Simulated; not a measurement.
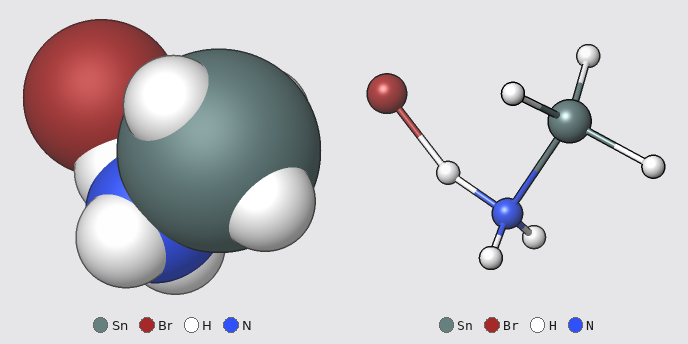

The picture comes from a calculation with the program.

The same structure drawn twice, from different directions.

Geometry: start.

### Which formula does it have?

BrH6NSn, 9 atoms: 1 bromine, 6 hydrogen, 1 nitrogen and 1 tin.

### Count the bonded pairs by element.

3 Sn–H, 3 N–H, 1 Br–H, 1 N–Sn. Sticks follow a distance rule.

Run time: the PBE0-D4/def2-SVP run behind this (9 atoms in its input) took 54 s (wall time) on 4 threads of Arm Neoverse V2. The host was shared, so the time is rough. The program was a development build.
